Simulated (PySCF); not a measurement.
C5H6, SMILES `C1=CCC=C1`.

Method: PBE0/def2-SVPD; geometry: GFN2-xTB; program: PySCF. No frequency check shows the geometry to be a minimum.

Geometry (Å), atoms numbered from 1:

```
C1       0.9851    0.7241    0.0001
C2      -0.2790    1.1654   -0.0003
C3      -1.2123   -0.0001    0.0004
C4      -0.2788   -1.1654   -0.0001
C5       0.9853   -0.7239    0.0000
H6       1.8783    1.3232    0.0006
H7      -0.6171    2.1854   -0.0006
H8      -1.8622   -0.0001    0.8779
H9      -1.8623   -0.0001   -0.8776
H10     -0.6168   -2.1854   -0.0005
H11      1.8785   -1.3229   -0.0002
```

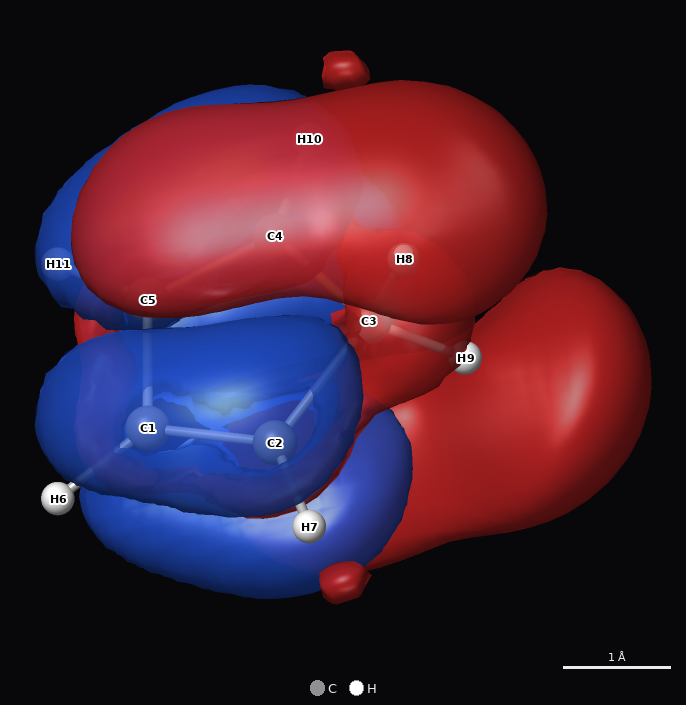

Unrelaxed difference density of S₂ less the ground state (full linear response singlet states), ±0.006 e/Å³; red: gain, blue: loss.

### How does the charge move on excitation?

0.85 e is displaced in all, largely into diffuse regions outside the molecule. The state: 6.29 eV (197 nm), f = 0.000 (dark), π → diffuse (Rydberg-like) orbital; the leading pair carries 100 %; hole on C2 and C4 (27 % each) and C1 and C5 (16 % each), electron on H8 and H9 (13 % each), H7 and H10 (9 % each) and C2, C3 and C4 (9 % each) (atom shares of so diffuse an orbital are rough); their centroids lie 0.6 Å apart.

The PySCF run took 4.9 min on 1 thread of Intel(R) Xeon(R) 6975P-C (Granite Rapids), with other jobs on the host, peak memory 0.82 GiB.
